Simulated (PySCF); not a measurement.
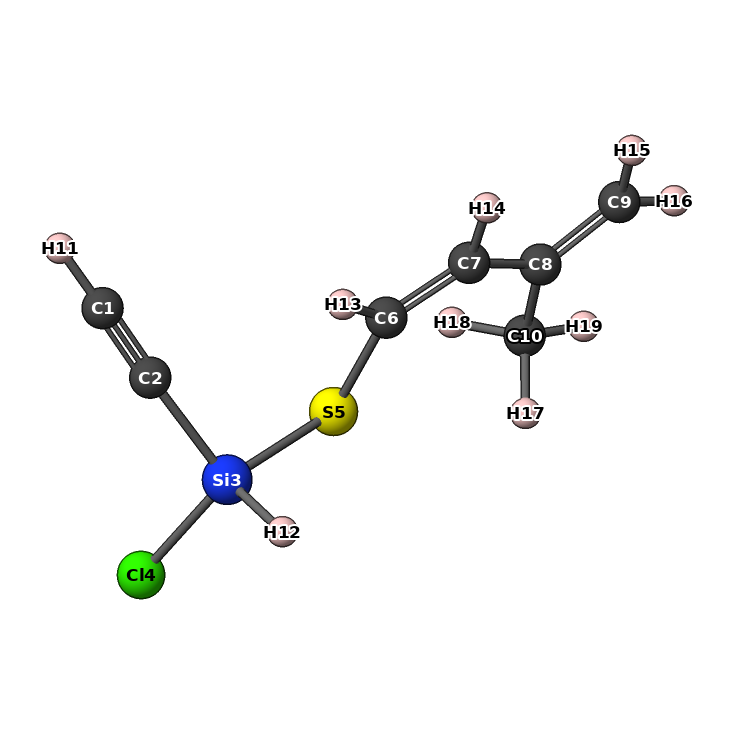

The questions are on Mulliken charges. The geometry was computed by an optimisation with GFN2-xTB. No frequency run is at hand to confirm it as a minimum. Method: PBE0/pcSseg-1, gas phase (PySCF 2.14.0).

### Which atom carries the highest charge (most positive or least negative)?

Si3 (0.84 e).

### And the lowest?

C8 (−0.44 e).

List the Mulliken charges.

| atom | value (e) |
| --- | --- |
| C1 | −0.16 |
| C2 | −0.20 |
| Si3 | 0.84 |
| Cl4 | −0.27 |
| S5 | −0.20 |
| C6 | −0.26 |
| C7 | −0.04 |
| C8 | −0.44 |
| C9 | −0.07 |
| C10 | −0.14 |
| H11 | 0.07 |
| H12 | −0.02 |
| H13 | 0.16 |
| H14 | 0.10 |
| H15 | 0.10 |
| H16 | 0.10 |
| H17 | 0.15 |
| H18 | 0.15 |
| H19 | 0.12 |

Mulliken values depend strongly on the basis set and can even reverse the polarity of a bond. The geometry is semi-empirical. Around Si such bond lengths and angles can be off by a tenth of an ångström or more and by several degrees, and values that hang on the shape move with them.

Timing: the PBE0/pcSseg-1 NMR shielding run behind this (19 atoms in its input) took 63 s of wall time on one thread of Arm Neoverse V2, with a peak memory of 1 GiB. The host was shared with other jobs.
